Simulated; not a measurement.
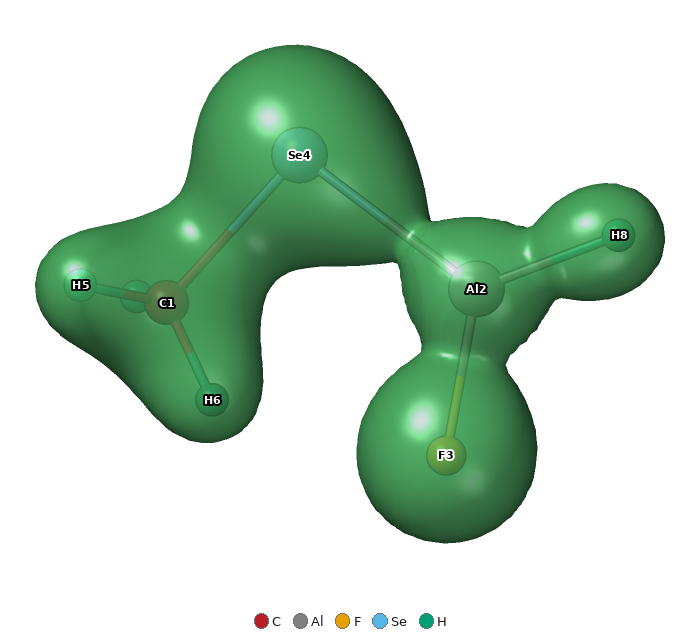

CH4AlFSe. Isosurface of the total electron density at 0.4 e/Å³ (green), seen at a tilt.

Geometry: B3LYP-D3(BJ)/6-311G**.

Method: isolated molecule in a Gaussian basis; Kohn-Sham density functional theory, functional PBE0.

```
atom    x (Å)    y (Å)    z (Å)
   C  -0.1309  -2.6546   1.5457
  Al   1.2555  -1.8160  -1.2568
   F   2.2517  -3.0631  -0.7319
  Se  -0.5056  -1.2970   0.1278
   H   0.0243  -2.1193   2.4792
   H   0.7528  -3.2309   1.2860
   H  -1.0007  -3.3027   1.6172
   H   1.5671  -1.0980  -2.6132
```

> What does this surface tell about the bonding?

At this value the surface is in one piece. It bridges the sampled Al–F (1.68 Å), C–Se (2.00 Å), Al–Se (2.30 Å) and C–H (1.09 Å) contacts, where the density stays above the isovalue. On the grid the lowest density along these lines, outside the cores, is 0.73 e/Å³ (Al–F, 1.68 Å), 0.91 e/Å³ (C–Se, 2.00 Å), 0.47 e/Å³ (Al–Se, 2.30 Å) and 1.9 e/Å³ (C–H, 1.09 Å).

The run behind this (8 atoms in its input) took 8.1 s (wall time) on 2 threads of Arm Neoverse V2. Launch command: `dft run input.yaml --threads 2 --pin off --max-ram 4350MiB --events-out events.jsonl --progress --plain --runs-dir runs`. The host was shared, so the time is rough. The program was a development build.
